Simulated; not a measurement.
# F on the Ag(100) surface

F atoms on one face of an Ag(100) slab of four planes, one for every four atoms of the outermost plane. The atoms were relaxed with PBE. Deeper planes are drawn paler.

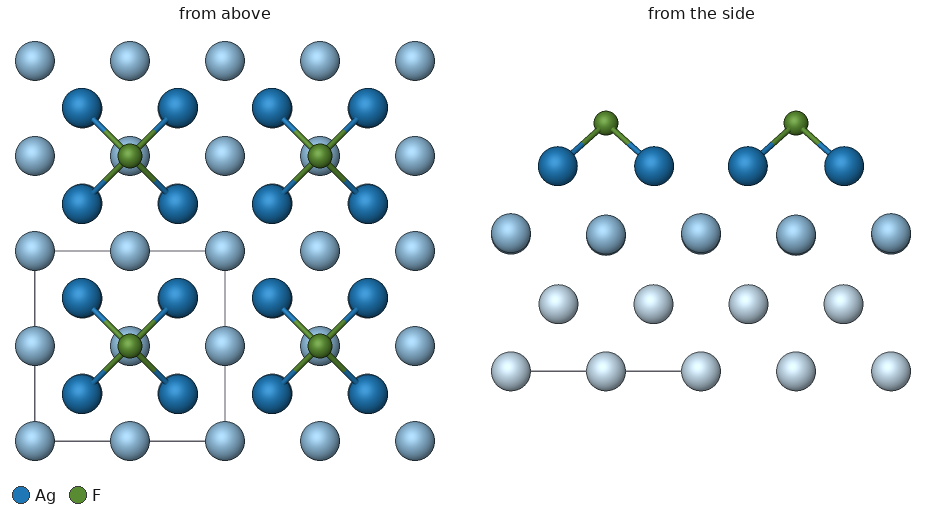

Each F sits in a hollow between four atoms, 1.31 Å above the outermost plane of Ag, with F–Ag distances of 2.45 Å. Whether another site would be lower in energy isn't told by this run.

Run time: 3.1 min on 4 threads of Arm Neoverse V2, shared host (relaxation of atoms and DOS, PBE, Ag16F, 17 atoms, k-mesh 6×6×1, cutoff 420 eV).
